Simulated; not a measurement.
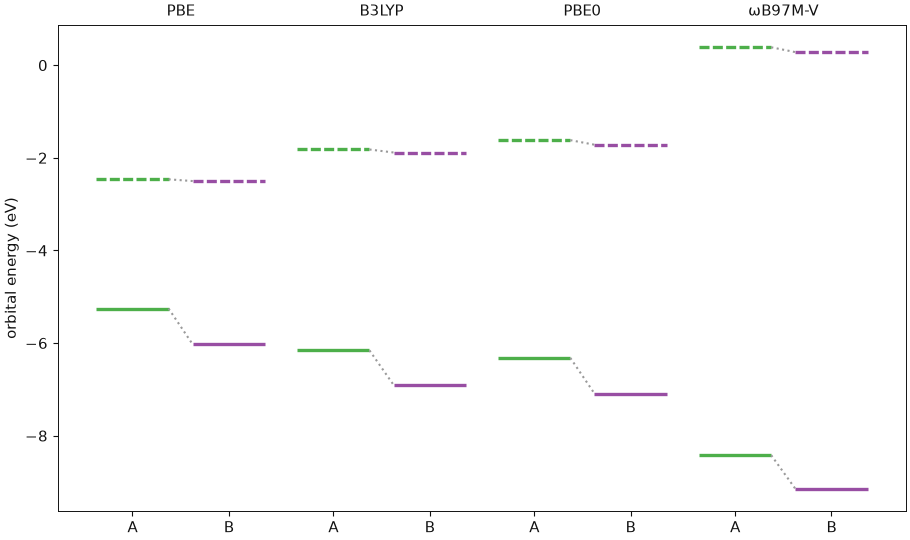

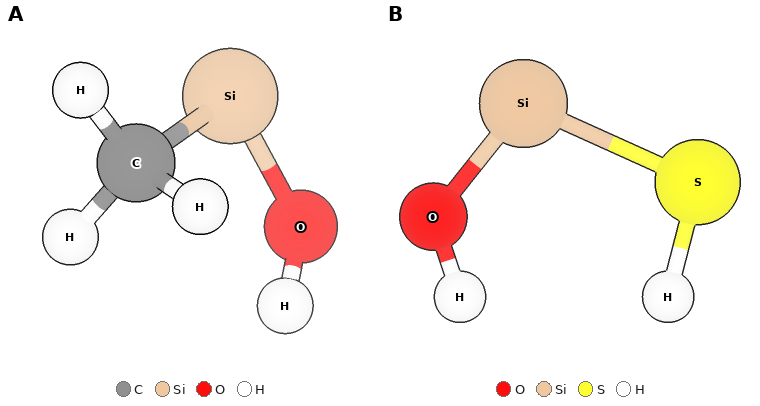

One change: A, CH₄OSi (SMILES C[Si]O), becomes B, SiH₂SO (SMILES O[Si]S). CH₃ on Si is replaced by SH. HOMO (solid) and LUMO (dashed) computed in def2-TZVPP at PBE0-D4/def2-TZVP geometries, both minima by their frequencies, gas phase. Empty levels above zero depend strongly on the basis.

Question: What does the change do to HOMO and LUMO?

Answer: PBE: the HOMO falls by 0.77 eV, the LUMO falls by 0.04 eV, and the separation goes from 2.79 to 3.53 eV. B3LYP: the HOMO falls by 0.75 eV, the LUMO falls by 0.07 eV, and the separation goes from 4.34 to 5.02 eV. PBE0: the HOMO falls by 0.77 eV, the LUMO falls by 0.10 eV, and the separation goes from 4.70 to 5.37 eV. ωB97M-V: the HOMO falls by 0.72 eV, the LUMO falls by 0.10 eV, and the separation goes from 8.81 to 9.43 eV.

Question: Do the functionals agree on the effect?

Answer: They agree on the direction for both levels; the HOMO shift lies between −0.77 and −0.72 eV and the LUMO shift between −0.10 and −0.04 eV, while the separations themselves differ by up to 6.0 eV between functionals.
